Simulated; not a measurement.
A series of calculations on C₃H₅Li

### Relaxation

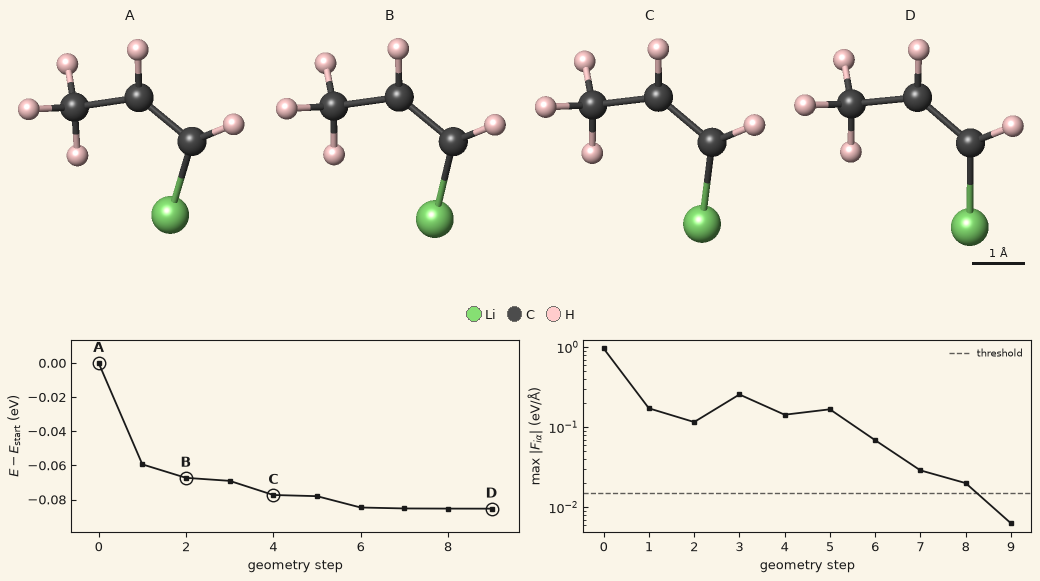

Frames of a relaxation of C₃H₅Li, marked on the history of the run. A ball-and-stick model, seen at a tilt.

The run was meant to prepare an end point of a later path (torsion) calculation, from a guessed geometry; whether the relaxed structure still is that end point isn't judged here.

The calculation used an electronic-structure code, RKS B3LYP-D4/def2-SVP. (no spin polarisation; force threshold 0.015 eV/Å; at most 40 steps)

### What happens along the run?

The energy falls by 0.085 eV in 9 geometry steps. The largest force component goes from 0.96 to 0.0063 eV/Å. The atom that moves furthest after the best rigid fit is the Li atom (0.45 Å). Largest moves by element: Li 0.45 Å, H 0.15 Å, C 0.09 Å. Near-neighbour distances that change, for instance: H–Li 2.142 → 2.736 Å, C–Li 2.804 → 3.310 Å, C–Li 1.887 → 1.949 Å, C–C 1.327 → 1.350 Å. Among the angles between lasting bonds that change: Li–C–C 107.4° → 122.7°, Li–C–H 140.1° → 125.8°. From step 0 to 2: the Li atom moves most (0.12 Å), energy −0.067 eV. From step 2 to 4: the Li atom moves most (0.17 Å), energy −0.010 eV. From step 4 to 9: the Li atom moves most (0.17 Å), energy −0.008 eV.

```json
{"step": "0", "E − E(0), eV": "0.0000", "largest force component, eV/Å": "0.9646"}
{"step": "1", "E − E(0), eV": "-0.0594", "largest force component, eV/Å": "0.1727"}
{"step": "2", "E − E(0), eV": "-0.0672", "largest force component, eV/Å": "0.1164"}
{"step": "3", "E − E(0), eV": "-0.0690", "largest force component, eV/Å": "0.2571"}
{"step": "4", "E − E(0), eV": "-0.0773", "largest force component, eV/Å": "0.1437"}
{"step": "5", "E − E(0), eV": "-0.0780", "largest force component, eV/Å": "0.1679"}
{"step": "6", "E − E(0), eV": "-0.0846", "largest force component, eV/Å": "0.0690"}
{"step": "7", "E − E(0), eV": "-0.0852", "largest force component, eV/Å": "0.0290"}
{"step": "8", "E − E(0), eV": "-0.0853", "largest force component, eV/Å": "0.0201"}
{"step": "9", "E − E(0), eV": "-0.0853", "largest force component, eV/Å": "0.0063"}
```

### Relaxation

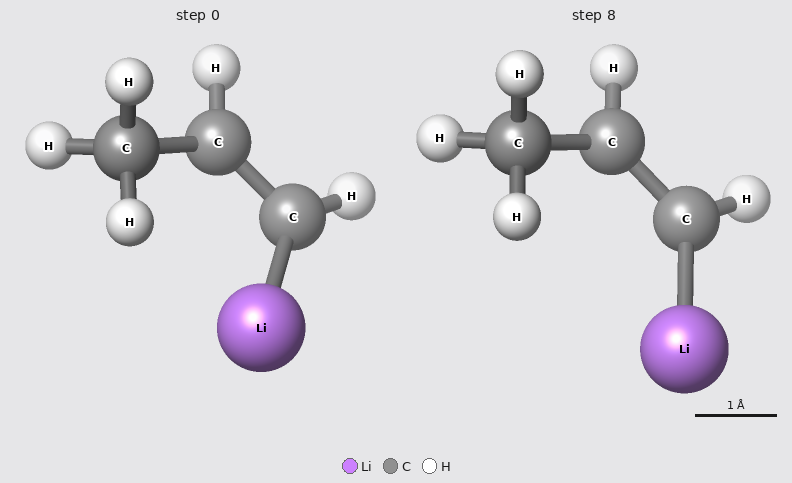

The structure of C3H5Li before (left) and after (right) a relaxation, at one scale.

The picture is a ball-and-stick view, seen at a tilt.

The run was meant to prepare an end point of a later path (torsion) calculation, from a guessed geometry; whether the relaxed structure still is that end point isn't judged here.

Computed with RKS B3LYP-D4/def2-SVP. Settings: no spin polarisation; force threshold 0.015 eV/Å; at most 40 steps.

> Describe what moved and what it gained.

The largest move after the best rigid fit is that of the Li atom, 0.44 Å. Largest moves by element: Li 0.44 Å, H 0.13 Å, C 0.09 Å. Some distances before and after: H–Li 2.156 → 2.733 Å, C–Li 2.804 → 3.307 Å, C–Li 1.887 → 1.950 Å, C–C 1.327 → 1.350 Å. Among the angles between lasting bonds that change: Li–C–C 107.4° → 122.5°, Li–C–H 140.1° → 125.9°, H–C–H 108.6° → 106.1°. After 8 geometry steps the energy has fallen by 2.00 kcal/mol. Largest force component: 0.97 eV/Å at the start, 0.0095 eV/Å at the end. Cost: 29 s on 1 thread of Arm Neoverse V1 (shared host), peak memory 0.14 GiB.

### Path

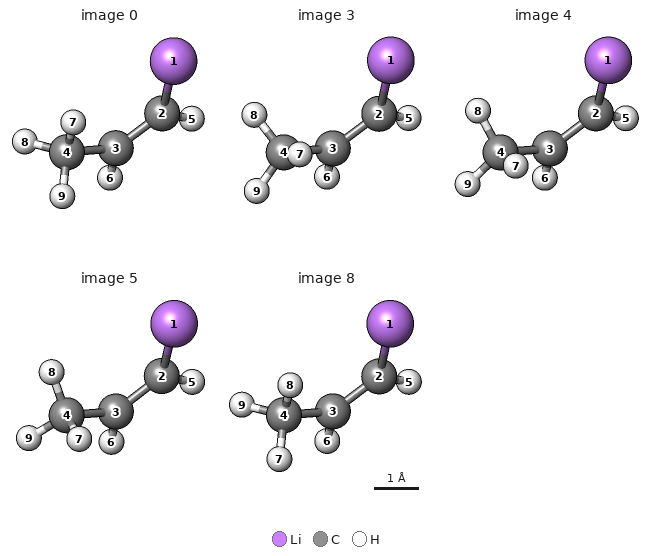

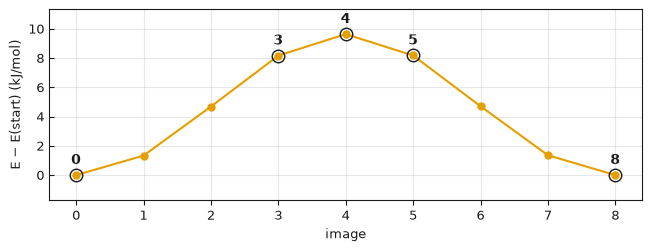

NEB run on C$_{3}$H$_{5}$Li. Images are numbered from 0 (start) to 8 (end). The picture is a ball-and-stick view, seen from a free direction.

These are results of RKS B3LYP-D4/def2-SVP, not measurements.

Input file:
```yaml
crystal:
  periodic: [false, false, false]
  atoms:
    - { symbol: Li, position_ang: [-0.919622, 0.635956, -2.283232] }
    - { symbol: C, position_ang: [0.495383, 0.907443, -0.970802] }
    - { symbol: C, position_ang: [0.526542, 0.257343, 0.212343] }
    - { symbol: C, position_ang: [-0.491536, -0.747554, 0.693506] }
    - { symbol: H, position_ang: [1.358742, 1.591945, -1.082118] }
    - { symbol: H, position_ang: [1.337816, 0.424588, 0.947051] }
    - { symbol: H, position_ang: [-1.2946, -0.904264, -0.05273] }
    - { symbol: H, position_ang: [-0.036712, -1.734902, 0.899593] }
    - { symbol: H, position_ang: [-0.976002, -0.430564, 1.63639] }
basis:
  gaussian: { orbitals: def2-SVP }
hamiltonian:
  xc: b3lyp
  dispersion: d4
neb:
  order_check: false
  images: 7
  f_tol: 0.05
  max_iterations: 58
  initial_path: idpp
  final_atoms:
    - { symbol: Li, position_ang: [-0.37355819, 0.02748476, -2.51265628] }
    - { symbol: C, position_ang: [0.57852716, 0.81678645, -1.00550784] }
    - { symbol: C, position_ang: [0.400797, 0.39681263, 0.26543187] }
    - { symbol: C, position_ang: [-0.52724626, -0.70743988, 0.7080591] }
    - { symbol: H, position_ang: [1.31508341, 1.64136237, -1.06260516] }
    - { symbol: H, position_ang: [0.9491884, 0.85464348, 1.11142147] }
    - { symbol: H, position_ang: [-1.28986152, -0.34858596, 1.42484454] }
    - { symbol: H, position_ang: [-1.06657225, -1.15557713, -0.14903888] }
    - { symbol: H, position_ang: [0.01365325, -1.52549573, 1.22005217] }
```

Run as
```bash
dft run input.yaml --threads 1 --pin off --max-ram 2048MiB --backend cpu --events-out ev --progress --plain --runs-dir out
```

> What happens along the path, and what is the barrier?

The motion is a rotation about the C3–C4 bond by about 120°. No bond forms or breaks between the ends. The two ends have the same energy, and the highest point, image 4, lies 9.6 kJ/mol above the start. The band converged in 5 iterations, with a climbing image at the top.
